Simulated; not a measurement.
```sh
dft run in.yaml --threads 2 --pin off --events-out ev --progress --plain --max-ram 4352MiB
```

```yaml
crystal:
  periodic: [false, false, false]
  atoms:
    - {symbol: Si, position_ang: [-1.107038, 0.738465, -0.435822]}
    - {symbol: B, position_ang: [0.299781, -0.585487, -0.005448]}
    - {symbol: O, position_ang: [1.296848, -1.354275, -0.465907]}
    - {symbol: S, position_ang: [0.837977, -1.947386, 1.167292]}
    - {symbol: H, position_ang: [-0.212187, 1.724495, -1.183785]}
    - {symbol: H, position_ang: [-1.115371, 1.424178, 0.923670]}
basis:
  gaussian: {orbitals: "def2-TZVPPD.json"}
total_charge: -1
hamiltonian: {xc: pbe, dispersion: d4}
```

Work out the structure from the coordinates.

Formula BH2OSSi(-). As SMILES it reads `[SiH2-]B1OS1`. Independent rings (smallest set): 1 of 3 members. Among its groups: Si–H bond. This geometry has C1 symmetry. Coordination, clear cases only: 1 Si trigonal pyramidal.

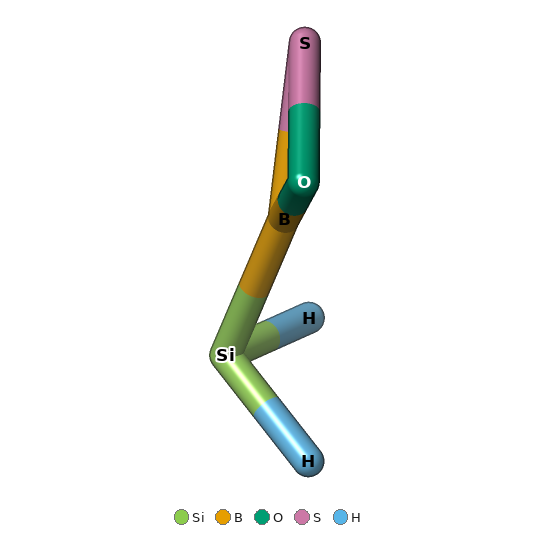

The PBE-D4/def2-TZVPPD run behind this (6 atoms in its input) took 3.3 s on 2 threads of Arm Neoverse V1. The host was shared, and the program was a development build.
